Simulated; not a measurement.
**Molecular dynamics of AlN2H6F3 (part 3 of 3)**

The same run, continued: AlN2H6F3; RKS revPBE-D4/def2-SVP. It belongs to a series of runs on one base structure; here: dynamics from the highest image of the converged band.

Geometry of the input (Å):
```
Al -0.1224  -1.6932  0.4715
N  -1.0523  -0.1227  -0.3638
F  -0.0912  -2.8036  -0.7993
F  -1.1113  -2.0319  1.7965
H  1.4881  0.9153  0.2998
F  1.3785  -0.9767  0.8472
H  -0.3805  0.6884  -0.3585
N  1.2839  1.8477  -0.0763
H  -1.8993  0.1482  0.1550
H  -1.3294  -0.3121  -1.3371
H  1.2080  1.9230  -1.0887
H  0.6277  2.4176  0.4538
```

Log, continued:
```
md step   193: t =    96.50 fs  T =   196.4 K  F+E_penalty+E_count = -17817.17382417 eV  E_kin = 0.253890 eV  conserved = -17816.91993397 eV  (28 SCF iters, 3 dispersion substeps)
md step   194: t =    97.00 fs  T =   203.8 K  F+E_penalty+E_count = -17817.18321138 eV  E_kin = 0.263450 eV  conserved = -17816.91976114 eV  (28 SCF iters, 3 dispersion substeps)
md step   195: t =    97.50 fs  T =   217.1 K  F+E_penalty+E_count = -17817.20027793 eV  E_kin = 0.280624 eV  conserved = -17816.91965378 eV  (29 SCF iters, 3 dispersion substeps)
md step   196: t =    98.00 fs  T =   237.5 K  F+E_penalty+E_count = -17817.22666248 eV  E_kin = 0.306935 eV  conserved = -17816.91972735 eV  (29 SCF iters, 3 dispersion substeps)
md step   197: t =    98.50 fs  T =   264.0 K  F+E_penalty+E_count = -17817.26121999 eV  E_kin = 0.341201 eV  conserved = -17816.92001901 eV  (29 SCF iters, 3 dispersion substeps)
md step   198: t =    99.00 fs  T =   293.3 K  F+E_penalty+E_count = -17817.29955724 eV  E_kin = 0.379135 eV  conserved = -17816.92042231 eV  (29 SCF iters, 3 dispersion substeps)
md step   199: t =    99.50 fs  T =   321.0 K  F+E_penalty+E_count = -17817.33568484 eV  E_kin = 0.414951 eV  conserved = -17816.92073427 eV  (29 SCF iters, 3 dispersion substeps)
these checks for a lower state are left out or cut short: starts, cluster_reference, orbital_swaps, neighbouring_geometries, increment
1329 factors; their error is unknown
mean field evaluation 1600: about -17816.8666 eV, gradient 5.3e-3 eV
mean field -17816.78910798 eV, -654.7549230650 hartree, gradient 2.7e-5 eV, S^2 0.000000; 0 other end points of the search recorded, 0 dependent functions left out
the calculation of the forces begins
reference -17816.78916568 eV, -654.7549251853 hartree; 30, 30 occupied and 88, 88 virtual orbitals, 1329 factors
1329 factors; their error is unknown
mean field -17816.78910798 eV, -654.7549230650 hartree, gradient 2.6e-5 eV, S^2 0.000000; 1 other end points of the search recorded, 0 dependent functions left out
the calculation of the forces begins
reference -17816.78916568 eV, -654.7549251853 hartree; 30, 30 occupied and 88, 88 virtual orbitals, 1329 factors
md step   200: t =   100.00 fs  T =   343.7 K  F+E_penalty+E_count = -17817.36506058 eV  E_kin = 0.444271 eV  conserved = -17816.92078990 eV  (29 SCF iters, 3 dispersion substeps)
```

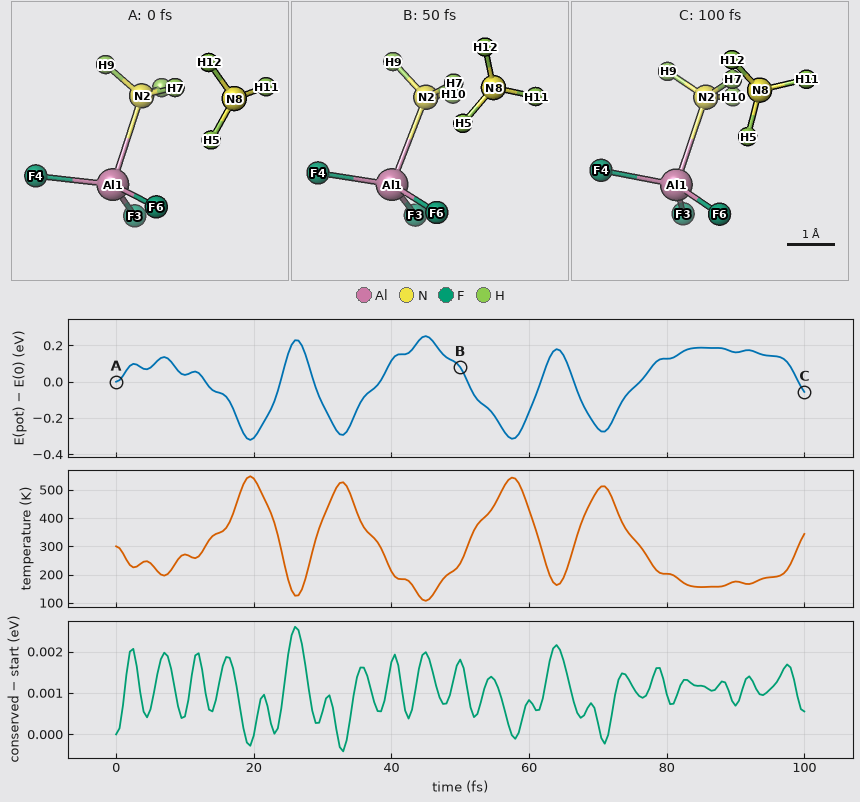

Fig. 1: Frames of the molecular dynamics (ball-and-stick, seen at a tilt) above the curves, on which the letters mark them. The trajectory kept here has 201 frames over 100 fs. The temperature starts at 300 K, ranges from 107 to 548 K and averages 293 K over the second half. The potential energy ends 0.056 eV below its first value. The conserved quantity stays within 0.003 eV. After an unweighted best fit of the last frame on the first, the root-mean-square displacement is 0.34 Å.

```
Total energy: -17817.36511827 eV, -654.7760910527 hartree
Atom 0 at    -0.036342    -1.655755     0.388444 Å, force     0.063463     0.846440     0.912073 eV/Å
Atom 1 at    -0.971643    -0.199471    -0.631957 Å, force     1.176167    -0.257351    -0.345998 eV/Å
Atom 2 at    -0.310259    -2.933711    -0.621551 Å, force     0.142044    -0.870144    -0.865002 eV/Å
Atom 3 at    -1.030898    -1.726103     1.751512 Å, force     0.003713     0.119724     0.211432 eV/Å
Atom 4 at     1.379267     0.899263     0.619424 Å, force     0.085774     0.583409     0.189248 eV/Å
Atom 5 at     1.561475    -1.107544     0.710708 Å, force    -0.400808    -0.032119    -0.245142 eV/Å
Atom 6 at    -0.465924     0.723906    -0.579837 Å, force     0.063167     0.103212     0.474312 eV/Å
Atom 7 at     0.967517     1.798718     0.318645 Å, force    -0.305906    -0.518696    -1.591317 eV/Å
Atom 8 at    -1.911068    -0.150180    -0.272391 Å, force    -0.874058     0.290170     0.383117 eV/Å
Atom 9 at    -1.032904    -0.474325    -1.612720 Å, force    -0.111243    -0.128306    -0.389904 eV/Å
Atom 10 at     1.438177     2.298981    -0.453546 Å, force    -0.033732    -0.273368     0.748978 eV/Å
Atom 11 at     0.444917     2.382390     0.955095 Å, force     0.191419     0.137029     0.518205 eV/Å
Dipole moment:    -0.290008     1.166950    -0.633984 e Å
```

Trajectory as extended XYZ (Å, eV, eV/Å), 8 of the 201 frames kept, from step=0 to step=200:
```
12
Properties=species:S:1:pos:R:3:forces:R:3 step=0 time_fs=0.0 energy=-17817.30912 temperature=300.0
Al   -0.1224   -1.6932    0.4715   -0.0073  -0.0057  -0.0034
N    -1.0523   -0.1227   -0.3638    0.0038  -0.0060  -0.0072
F    -0.0912   -2.8036   -0.7993   -0.0014  -0.0016  -0.0006
F    -1.1113   -2.0319    1.7965   -0.0017  -0.0004   0.0025
H     1.4881    0.9153    0.2998    0.0035   0.0068  -0.0058
F     1.3785   -0.9767    0.8472    0.0118   0.0043   0.0047
H    -0.3805    0.6884   -0.3585   -0.0050   0.0057   0.0128
N     1.2839    1.8477   -0.0763   -0.0164  -0.0173  -0.0009
H    -1.8993    0.1482    0.1550    0.0018   0.0034   0.0004
H    -1.3294   -0.3121   -1.3371   -0.0022   0.0004  -0.0012
H     1.2080    1.9230   -1.0887    0.0098   0.0101   0.0072
H     0.6277    2.4176    0.4538    0.0032   0.0003  -0.0084
12
Properties=species:S:1:pos:R:3:forces:R:3 step=29 time_fs=14.5 energy=-17817.36472 temperature=343.7
Al   -0.1490   -1.7062    0.4689    0.4694  -0.3081  -0.4279
N    -1.0005   -0.1651   -0.3736    1.0723   0.9518  -1.0184
F    -0.0824   -2.8075   -0.8445   -0.1015   0.2302   0.6011
F    -1.0911   -1.9390    1.8481   -0.0669  -0.2177   0.0092
H     1.6010    1.0698    0.5101    0.1593   0.4523  -0.1622
F     1.3906   -1.0257    0.8146   -0.1158  -0.0470   0.0142
H    -0.2194    0.6117   -0.2905   -0.7832  -0.1353   0.3119
N     1.1625    1.8282   -0.0336   -0.8402  -0.8852  -0.9392
H    -1.8850    0.1690    0.0251   -0.0203   0.0887  -0.0372
H    -1.0881   -0.2463   -1.4108   -0.3301  -0.2224   0.6059
H     1.4411    1.9811   -1.0114    0.3429  -0.1248   0.5836
H     0.7730    2.6498    0.4067    0.2140   0.2177   0.4590
12
Properties=species:S:1:pos:R:3:forces:R:3 step=57 time_fs=28.5 energy=-17817.28154 temperature=279.1
Al   -0.1428   -1.7312    0.4526    0.1668   0.8620   0.9138
N    -0.9290   -0.1306   -0.4146   -1.1160  -0.2491  -0.2166
F    -0.0862   -2.7967   -0.8415   -0.2701  -0.4791  -0.1295
F    -1.0752   -1.8700    1.8900    0.2113  -0.2662  -0.7473
H     1.7114    1.3637    0.6450   -0.8671  -1.0769   0.0859
F     1.3915   -1.0804    0.7849    0.2901  -0.0716   0.1415
H    -0.3351    0.7456   -0.2662    0.1194  -0.2982  -0.2913
N     1.0134    1.7888   -0.0124    2.3041   1.1879   1.2308
H    -1.8891    0.0531   -0.0688    0.2795   0.0253   0.0374
H    -1.0595   -0.3596   -1.4190    0.2876   0.3393   0.2424
H     1.7625    1.9781   -0.7026   -0.4501  -0.0902  -0.9669
H     1.0961    2.7153    0.4689   -0.9554   0.1169  -0.3001
12
Properties=species:S:1:pos:R:3:forces:R:3 step=86 time_fs=43.0 energy=-17817.13300 temperature=164.2
Al   -0.1278   -1.7128    0.4730   -0.0027  -0.0872  -0.9653
N    -0.9215   -0.1190   -0.4724   -0.4132  -0.7758  -0.1411
F    -0.1158   -2.8190   -0.8326   -0.2434   0.1512   0.5510
F    -1.0448   -1.8253    1.8726   -0.3037  -0.2360   0.1103
H     1.0160    0.9721    0.6318    0.7952   0.3187   0.3570
F     1.4264   -1.1353    0.7699    0.4559   0.3809   0.1821
H    -0.3502    0.7418   -0.3107    0.4270   0.4946  -0.3281
N     1.0252    1.8231    0.0681   -0.2578  -0.8839  -0.7886
H    -1.8547    0.1250   -0.1484   -0.5966  -0.0608   0.1625
H    -0.9986   -0.2980   -1.4858    0.0832   0.0495   0.1057
H     1.4798    1.7407   -0.8495   -0.0485   0.3204   0.5923
H     0.6529    2.6978    0.3984    0.1045   0.3283   0.1622
12
Properties=species:S:1:pos:R:3:forces:R:3 step=114 time_fs=57.0 energy=-17817.61228 temperature=534.7
Al   -0.1121   -1.6842    0.4445    0.5378   0.6102   0.1264
N    -0.9580   -0.1254   -0.5296   -0.5179  -0.9707  -0.9305
F    -0.1667   -2.8390   -0.7826   -0.1123  -0.2187  -0.0181
F    -1.0373   -1.8060    1.8551   -0.0812  -0.1238  -0.1258
H     1.4487    1.2143    0.8415   -0.3779   0.3976  -0.3316
F     1.4987   -1.1559    0.7724   -0.5260   0.0342  -0.1258
H    -0.3123    0.7006   -0.4617    0.1472   0.6344   0.6198
N     0.9494    1.7815    0.1184   -0.0648   0.0267   0.4084
H    -1.9299    0.0986   -0.2286    0.5964   0.0343  -0.1297
H    -0.9882   -0.3563   -1.5514   -0.2076  -0.0311   0.6915
H     1.6197    1.8988   -0.6443    0.2430   0.1936  -0.1305
H     0.7028    2.7272    0.4791    0.3635  -0.5865  -0.0540
12
Properties=species:S:1:pos:R:3:forces:R:3 step=143 time_fs=71.5 energy=-17817.56660 temperature=499.2
Al   -0.0683   -1.6254    0.4185   -0.5404  -0.6743   0.3697
N    -0.9869   -0.1737   -0.5909    1.2651   0.2857   0.0850
F    -0.2307   -2.8744   -0.7253    0.1235   0.1171   0.0866
F    -1.0364   -1.7969    1.8235    0.2777   0.1778  -0.4520
H     1.5166    1.2831    0.9211    0.0077   0.1681  -0.6489
F     1.5308   -1.1679    0.7645   -0.0572   0.2575  -0.1021
H    -0.3614    0.6945   -0.4372   -0.1519  -0.2604  -0.0204
N     0.9558    1.7694    0.1935   -0.2342   0.1919  -0.5672
H    -1.9105    0.0188   -0.2339   -0.8039   0.1274   0.3107
H    -1.0627   -0.4083   -1.5855   -0.0074  -0.0119  -0.1289
H     1.5125    2.0461   -0.6518   -0.0607  -0.3484   1.0171
H     0.5707    2.6368    0.5920    0.1817  -0.0305   0.0504
12
Properties=species:S:1:pos:R:3:forces:R:3 step=171 time_fs=85.5 energy=-17817.12177 temperature=156.0
Al   -0.0511   -1.6107    0.4149   -0.0498  -1.0828  -0.6424
N    -0.9809   -0.2105   -0.6243   -0.6421   1.0627   0.1827
F    -0.2815   -2.9009   -0.6656    0.2686   0.0849  -0.0609
F    -1.0182   -1.7730    1.7611   -0.4166   0.2116   0.7189
H     1.2550    0.9253    0.6994    0.1443   0.1291   0.2180
F     1.5496   -1.1554    0.7446   -0.0083   0.3948  -0.1111
H    -0.4503    0.7214   -0.4342   -0.1775  -0.7153  -0.5490
N     0.9976    1.8183    0.2743   -0.8758  -0.5966   0.6771
H    -1.9392   -0.0751   -0.2054    0.7557  -0.2471  -0.4242
H    -1.1123   -0.4273   -1.6446    0.2579   0.2953   0.8614
H     1.3744    1.9708   -0.6383    0.1998   0.5284  -0.6556
H     0.2719    2.4087    0.6906    0.5436  -0.0651  -0.2150
12
Properties=species:S:1:pos:R:3:forces:R:3 step=200 time_fs=100.0 energy=-17817.36506 temperature=343.7
Al   -0.0363   -1.6558    0.3884    0.0635   0.8464   0.9121
N    -0.9716   -0.1995   -0.6320    1.1762  -0.2574  -0.3460
F    -0.3103   -2.9337   -0.6216    0.1420  -0.8701  -0.8650
F    -1.0309   -1.7261    1.7515    0.0037   0.1197   0.2114
H     1.3793    0.8993    0.6194    0.0858   0.5834   0.1892
F     1.5615   -1.1075    0.7107   -0.4008  -0.0321  -0.2451
H    -0.4659    0.7239   -0.5798    0.0632   0.1032   0.4743
N     0.9675    1.7987    0.3186   -0.3059  -0.5187  -1.5913
H    -1.9111   -0.1502   -0.2724   -0.8741   0.2902   0.3831
H    -1.0329   -0.4743   -1.6127   -0.1112  -0.1283  -0.3899
H     1.4382    2.2990   -0.4535   -0.0337  -0.2734   0.7490
H     0.4449    2.3824    0.9551    0.1914   0.1370   0.5182
```

Summary:

- outcome: finished
- mean temperature over the second half: 293 K
- trajectory: 200 steps, 100 fs
- ensemble: nve
- temperature in the input: 300.0 K
- time step: 0.5 fs
- potential energy (last step): −17817.3651 eV
- mean-field energy (last step): −17816.7892 eV
- largest force (length of the vector) (last step): 1.701 eV/Å
- hardware: 2 threads of Arm Neoverse V2, 24 GiB of memory available, shared host
- wall time: 6.7 min (CPU time 13 min)
- peak memory: 0.14 GiB

So short a trajectory is not equilibrated.
